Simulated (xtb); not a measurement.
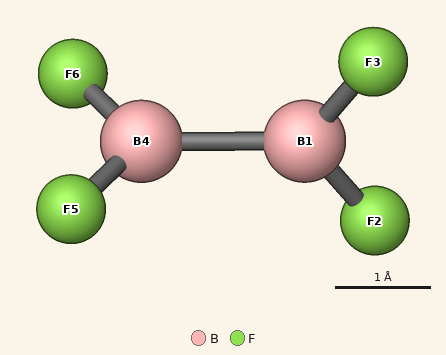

The input geometry (ball-and-stick view, seen on its broad side; atoms are numbered from 1 in the order of the input).

# Frequency calculation of B₂F₄

- system: B₂F₄ (B2(F)4)
- method: GFN2-xTB (xtb 6.7.1)

The geometry was optimised with GFN2-xTB.

**Input (struc.tmol)**
```
$coord
     -0.755569196409     -1.354631275177     -0.477760558828  b
      0.321215646664     -3.126041647140     -1.850986739071  f
     -3.118577228947     -1.889329282140      0.082070805592  f
      0.755531401887      1.354631275177      0.477817250612  b
      0.788752787158      3.458557856029     -0.847164221670  f
      2.008665486910      1.556794175989      2.616004566103  f
$end
```

**File detailed.inp**
```
$chrg 0
$spin 0
$symmetry
   desy=0.001
$end
```

Run on 1 thread of Intel Xeon @ 2.70GHz, 189 GiB of memory available, shared host.

Command:
```bash
xtb struc.tmol --hess -I detailed.inp --gfn2 -P 1 | tee out.txt
```

**Log**
```
* xtb version 6.7.1
   ID    Z sym.   atoms
    1    5 b      1, 4
    2    9 f      2, 3, 5, 6

           -------------------------------------------------
          |                Calculation Setup                |
           -------------------------------------------------

          program call               : xtb struc.tmol --hess -I detailed.inp --gfn2 -P 1
          coordinate file            : struc.tmol
          omp threads                :                     1

           -------------------------------------------------
          |                 G F N 2 - x T B                 |
           -------------------------------------------------

      * Hamiltonian:
        H0-scaling (s, p, d)           1.850000    2.230000    2.230000
        zeta-weighting                 0.500000
      * Dispersion:
        s8                             2.700000
        a1                             0.520000
        a2                             5.000000
        s9                             5.000000
      * Repulsion:
        kExp                           1.500000    1.000000
        rExp                           1.000000
      * Coulomb:
        alpha                          2.000000
        third order                    shell-resolved
        anisotropic                    true
        a3                             3.000000
        a5                             4.000000
        cn-shift                       1.200000
        cn-exp                         4.000000
        max-rad                        5.000000

          ...................................................
          :                      SETUP                      :
          :.................................................:
          :  # basis functions                  24          :
          :  # atomic orbitals                  24          :
          :  # shells                           12          :
          :  # electrons                        34          :
          :  max. iterations                   250          :
          :  Hamiltonian                  GFN2-xTB          :
          :  restarted?                      false          :
          :  GBSA solvation                  false          :
          :  PC potential                    false          :
          :  electronic temp.          300.0000000     K    :
          :  accuracy                    1.0000000          :
          :  -> integral cutoff          0.2500000E+02      :
          :  -> integral neglect         0.1000000E-07      :
          :  -> SCF convergence          0.1000000E-05 Eh   :
          :  -> wf. convergence          0.1000000E-03 e    :
          :  Broyden damping             0.4000000          :
          :  net charge                          0          :
          :  unpaired electrons                  0          :
          ...................................................

 iter      E             dE          RMSdq      gap      omega  full diag
   1    -21.5674253 -0.215674E+02  0.118E+01    4.62       0.0  T
   2    -21.6285132 -0.610879E-01  0.693E+00    4.52       1.0  T
   3    -21.6342016 -0.568844E-02  0.153E+00    5.10       1.0  T
   4    -21.6379629 -0.376127E-02  0.558E-01    5.08       1.0  T
   5    -21.6358153  0.214758E-02  0.810E-01    5.10       1.0  T
   6    -21.6381296 -0.231435E-02  0.819E-02    5.08       1.0  T
   7    -21.6381450 -0.153528E-04  0.551E-02    5.08       1.0  T
   8    -21.6381546 -0.961215E-05  0.125E-03    5.07      32.7  T
   9    -21.6381546 -0.552675E-08  0.874E-04    5.07      46.7  T
  10    -21.6381546 -0.276730E-08  0.276E-05    5.07    1481.7  T

   *** convergence criteria satisfied after 10 iterations ***

         #    Occupation            Energy/Eh            Energy/eV
      -------------------------------------------------------------
         1        2.0000           -0.8611342             -23.4327
       ...           ...                  ...                  ...
        11        2.0000           -0.5758013             -15.6684
        12        2.0000           -0.5570437             -15.1579
        13        2.0000           -0.5433201             -14.7845
        14        2.0000           -0.5432824             -14.7835
        15        2.0000           -0.5340930             -14.5334
        16        2.0000           -0.5340881             -14.5333
        17        2.0000           -0.4686354             -12.7522 (HOMO)
        18                         -0.2821773              -7.6784 (LUMO)
        19                         -0.2811342              -7.6501
        20                          0.1850612               5.0358
        21                          0.3952599              10.7556
        22                          0.3984510              10.8424
       ...                                ...                  ...
        24                          0.4827267              13.1357
      -------------------------------------------------------------
                  HL-Gap            0.1864581 Eh            5.0738 eV
             Fermi-level           -0.3754063 Eh          -10.2153 eV

 SCC (total)                   0 d,  0 h,  0 min,  0.004 sec
 SCC setup                      ...        0 min,  0.000 sec (  3.593%)
 Dispersion                     ...        0 min,  0.000 sec (  0.591%)
 classical contributions        ...        0 min,  0.000 sec (  0.280%)
 integral evaluation            ...        0 min,  0.001 sec ( 13.094%)
 iterations                     ...        0 min,  0.002 sec ( 41.330%)
 molecular gradient             ...        0 min,  0.002 sec ( 37.577%)
 printout                       ...        0 min,  0.000 sec (  3.297%)

         :::::::::::::::::::::::::::::::::::::::::::::::::::::
         ::                     SUMMARY                     ::
         :::::::::::::::::::::::::::::::::::::::::::::::::::::
         :: total energy             -21.569337059170 Eh    ::
         :: gradient norm              0.000015004398 Eh/a0 ::
         :: HOMO-LUMO gap              5.073782077002 eV    ::
         ::.................................................::
         :: SCC energy               -21.638154089804 Eh    ::
         :: -> isotropic ES            0.088054614795 Eh    ::
         :: -> anisotropic ES          0.000890802823 Eh    ::
         :: -> anisotropic XC         -0.011821327404 Eh    ::
         :: -> dispersion             -0.002069262821 Eh    ::
         :: repulsion energy           0.068817030634 Eh    ::
         :: add. restraining           0.000000000000 Eh    ::
         :: total charge               0.000000000000 e     ::
         :::::::::::::::::::::::::::::::::::::::::::::::::::::

           -------------------------------------------------
          |                Numerical Hessian                |
           -------------------------------------------------
step length          :   0.00500
SCC accuracy         :   0.30000
Hessian scale factor :   1.00000
frozen atoms in %    :   0.00000    0
RMS gradient         :   0.00001
estimated CPU  time      0.00 min

writing file <hessian>.

 projected vibrational frequencies (cm⁻¹)
eigval :       -0.00    -0.00    -0.00    -0.00    -0.00     0.00
eigval :       26.09   144.31   144.99   303.35   498.24   529.97
eigval :      531.21   599.00  1156.76  1262.34  1262.49  1289.66
           -------------------------------------------------
          |                Property Printout                |
           -------------------------------------------------

    * Orbital Energies and Occupations

         #    Occupation            Energy/Eh            Energy/eV
      -------------------------------------------------------------
         1        2.0000           -0.8611343             -23.4327
       ...           ...                  ...                  ...
         5        2.0000           -0.6107868             -16.6204
         6        2.0000           -0.5979799             -16.2719
         7        2.0000           -0.5863559             -15.9556
         8        2.0000           -0.5837347             -15.8842
         9        2.0000           -0.5837108             -15.8836
        10        2.0000           -0.5758136             -15.6687
        11        2.0000           -0.5758015             -15.6684
        12        2.0000           -0.5570438             -15.1579
        13        2.0000           -0.5433202             -14.7845
        14        2.0000           -0.5432825             -14.7835
        15        2.0000           -0.5340931             -14.5334
        16        2.0000           -0.5340882             -14.5333
        17        2.0000           -0.4686355             -12.7522 (HOMO)
        18                         -0.2821775              -7.6784 (LUMO)
        19                         -0.2811344              -7.6501
        20                          0.1850612               5.0358
        21                          0.3952597              10.7556
        22                          0.3984508              10.8424
        23                          0.4369806              11.8908
        24                          0.4827265              13.1357
      -------------------------------------------------------------
                  HL-Gap            0.1864580 Eh            5.0738 eV
             Fermi-level           -0.3754065 Eh          -10.2153 eV

     #   Z          covCN         q      C6AA      α(0)
     1   5 b        2.384     0.457    19.822     8.299
     2   9 f        0.723    -0.228    11.541     4.012
     3   9 f        0.723    -0.228    11.541     4.012
     4   5 b        2.384     0.457    19.822     8.299
     5   9 f        0.723    -0.228    11.541     4.012
     6   9 f        0.723    -0.228    11.541     4.012

 Mol. C6AA /au·bohr⁶  :        487.480425
 Mol. C8AA /au·bohr⁸  :      12156.009726
 Mol. α(0) /au        :         32.645588

Wiberg/Mayer (AO) data.
largest (>0.10) Wiberg bond orders for each atom

 ---------------------------------------------------------------------------
     #   Z sym  total        # sym  WBO       # sym  WBO       # sym  WBO
 ---------------------------------------------------------------------------
     1   5 b    3.232 --     2 f    1.129     3 f    1.129     4 b    0.933
     2   9 f    1.221 --     1 b    1.129
     3   9 f    1.221 --     1 b    1.129
     4   5 b    3.232 --     6 f    1.129     5 f    1.129     1 b    0.933
     5   9 f    1.221 --     4 b    1.129
     6   9 f    1.221 --     4 b    1.129
 ---------------------------------------------------------------------------

Topologies differ in total number of bonds
Writing topology from bond orders to xtbtopo.mol

molecular dipole:
                 x           y           z       tot (Debye)
 q only:       -0.000      -0.000       0.000
   full:       -0.000       0.000       0.000       0.000
molecular quadrupole (traceless):
                xx          xy          yy          xz          yz          zz
 q only:        0.692      -2.278      -2.112      -0.785      -1.434       1.419
  q+dip:        0.490      -1.586      -1.454      -0.531      -0.992       0.965
   full:        0.804      -2.620      -2.413      -0.888      -1.643       1.610

           -------------------------------------------------
          |               Frequency Printout                |
           -------------------------------------------------
 projected vibrational frequencies (cm⁻¹)
eigval :       -0.00    -0.00    -0.00    -0.00    -0.00     0.00
eigval :       26.09   144.31   144.99   303.35   498.24   529.97
eigval :      531.21   599.00  1156.76  1262.34  1262.49  1289.66
 reduced masses (amu)
   1: 17.74   2: 18.47   3: 17.43   4: 18.31   5: 17.91   6: 17.66   7: 19.00   8: 17.59
   9: 17.57  10: 18.61  11: 17.38  12: 12.25  13: 12.23  14: 17.22  15: 14.24  16: 13.13
  17: 13.14  18: 12.98
 IR intensities (km·mol⁻¹)
   1:  0.00   2:  0.00   3:  0.00   4:  0.00   5:  0.00   6:  0.00   7:  0.00   8: 10.52
   9: 10.71  10:  0.00  11: 66.24  12: 51.05  13: 50.50  14:  0.00  15:334.72  16:364.96
  17:372.00  18:  0.00
Refinement of some symmetry elements was terminated before convergence was reached.
Some symmetry elements may remain unidentified.
Molecule has the following symmetry elements: 3*(C2)
It seems to be the D2 point group
 Raman intensities (Ä⁴*amu⁻¹)
   1:  0.00   2:  0.00   3:  0.00   4:  0.00   5:  0.00   6:  0.00   7:  0.00   8:  0.00
   9:  0.00  10:  0.00  11:  0.00  12:  0.00  13:  0.00  14:  0.00  15:  0.00  16:  0.00
  17:  0.00  18:  0.00
 output can be read by thermo (or use thermo option).
 writing <g98.out> molden fake output.
 recommended (thermochemical) frequency scaling factor: 1.0
           -------------------------------------------------
          |             Thermodynamic Functions             |
           -------------------------------------------------

d2  symmetry found (for desy threshold:  0.10E-02) used in thermo

          ...................................................
          :                      SETUP                      :
          :.................................................:
          :  # frequencies                          12      :
          :  # imaginary freq.                       0      :
          :  linear?                             false      :
          :  only rotor calc.                    false      :
          :  symmetry                               d2      :
          :  rotational number                       4      :
          :  scaling factor                  1.0000000      :
          :  rotor cutoff                   50.0000000 cm⁻¹ :
          :  imag. cutoff                  -20.0000000 cm⁻¹ :
          :.................................................:

    mode    ω/cm⁻¹     T·S(HO)/kcal·mol⁻¹    T·S(FR)/kcal·mol⁻¹   T·S(vib)
   ------------------------------------------------------------------------
       1     26.09    -1.82054 (  6.91%)    -1.24823 ( 93.09%)    -1.28776
       2    144.31    -0.81869 ( 98.58%)    -0.74238 (  1.42%)    -0.81761
       3    144.99    -0.81603 ( 98.61%)    -0.74099 (  1.39%)    -0.81499
   ------------------------------------------------------------------------

   temp. (K)  partition function   enthalpy   heat capacity  entropy
                                   cal/mol     cal/K/mol   cal/K/mol   J/K/mol
 298.15  VIB   60.2                 2168.604     11.896     13.622
         ROT  0.462E+05              888.752      2.981     24.325
         INT  0.278E+07             3057.356     14.877     37.946
         TR   0.933E+27             1481.254      4.968     39.628
         TOT                        4538.6101    19.8449    77.5743   324.5710

       T/K    H(0)-H(T)+PV         H(T)/Eh          T*S/Eh         G(T)/Eh
   ------------------------------------------------------------------------
    298.15    0.723274E-02    0.248849E-01    0.368581E-01   -0.119732E-01
   ------------------------------------------------------------------------

         :::::::::::::::::::::::::::::::::::::::::::::::::::::
         ::                  THERMODYNAMIC                  ::
         :::::::::::::::::::::::::::::::::::::::::::::::::::::
         :: total free energy         -21.581310254138 Eh   ::
         ::.................................................::
         :: total energy              -21.569337059171 Eh   ::
         :: zero point energy           0.017652139342 Eh   ::
         :: G(RRHO) w/o ZPVE           -0.029625334309 Eh   ::
         :: G(RRHO) contrib.           -0.011973194967 Eh   ::
         :::::::::::::::::::::::::::::::::::::::::::::::::::::

           -------------------------------------------------
          | TOTAL ENERGY              -21.569337059171 Eh   |
          | TOTAL ENTHALPY            -21.544452184232 Eh   |
          | TOTAL FREE ENERGY         -21.581310254138 Eh   |
          | GRADIENT NORM               0.000014905177 Eh/α |
          | HOMO-LUMO GAP               5.073779182712 eV   |
           -------------------------------------------------

------------------------------------------------------------------------
------------------------------------------------------------------------
 total:
 *  cpu-time:     0 d,  0 h,  0 min,  0.164 sec
 * ratio c/w:     1.000 speedup
 SCF:
 *  cpu-time:     0 d,  0 h,  0 min,  0.004 sec
 * ratio c/w:     0.997 speedup
 analytical hessian:
 *  cpu-time:     0 d,  0 h,  0 min,  0.143 sec
 * ratio c/w:     1.000 speedup
```

**File vibspectrum**
```
$vibrational spectrum
#  mode     symmetry     wave number   IR intensity    selection rules
#                         cm**(-1)      (km*mol⁻¹)        IR
     1                      -0.00         0.00000          -
     2                      -0.00         0.00000          -
     3                      -0.00         0.00000          -
     4                      -0.00         0.00000          -
     5                      -0.00         0.00000          -
     6                       0.00         0.00000          -
     7        a             26.09         0.00000         NO
     8        a            144.31        10.51662         YES
     9        a            144.99        10.70520         YES
    10        a            303.35         0.00000         NO
    11        a            498.24        66.23714         YES
    12        a            529.97        51.05101         YES
    13        a            531.21        50.50116         YES
    14        a            599.00         0.00000         NO
    15        a           1156.76       334.72089         YES
    16        a           1262.34       364.95729         YES
    17        a           1262.49       372.00273         YES
    18        a           1289.66         0.00042         NO
$end
```

**Standard error**
```
normal termination of xtb
```

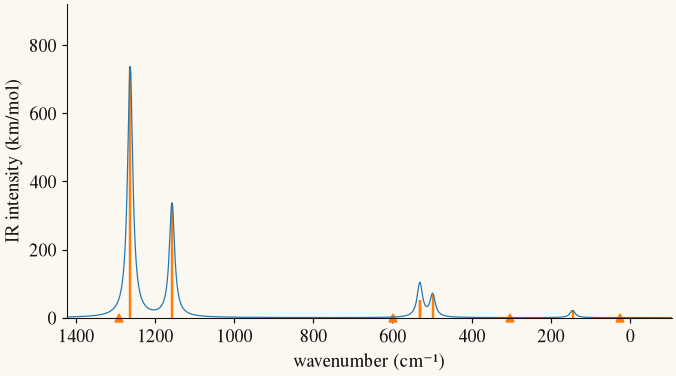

Harmonic infrared spectrum, unscaled: sticks (degenerate modes added up, dark ones marked on the axis) with a Lorentzian envelope of 16 cm⁻¹ full width, scaled to the tallest stick. 12 modes from 26 to 1290 cm⁻¹, none imaginary. The strongest line is at 1262 cm⁻¹ (737 km/mol). All modes, in cm⁻¹ (km/mol): 26 (0.0), 144 (10.5), 145 (10.7), 303 (0.0), 498 (66), 530 (51), 531 (51), 599 (0.0), 1157 (335), 1262 (365), 1262 (372), 1290 (0.0).

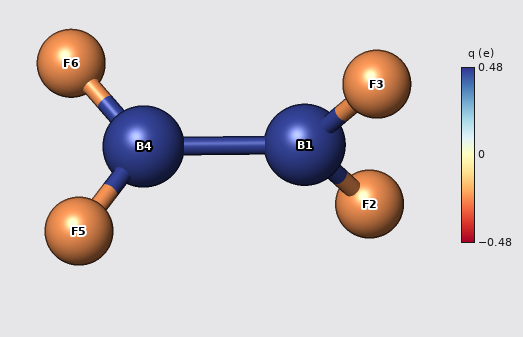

Mulliken charges, as the colour of each atom (ball-and-stick view, seen at a tilt; atoms are numbered from 1 in the order of the input). By element: B +0.46 and F −0.23 e.

**Results in brief**

| quantity | value |
| --- | --- |
| outcome | converged |
| electrons treated | 34 |
| total energy | −21.569337 hartree |
| dispersion energy | −0.002069 hartree |
| basis functions | 24 |
| HOMO | −12.75 eV |
| LUMO | −7.68 eV |
| zero-point energy | 0.017652 hartree |
| dipole moment | 0.00 D |
| wavenumbers, lowest and highest | 26 and 1290 cm⁻¹ |
| peak memory | 0.073 GiB |

**Remarks**

Settings chosen away from the usual ones: method = gfn2-xtb; task = frequencies; x = {"symmetry_threshold": 0.001}; geo = {"prev": "A"}.
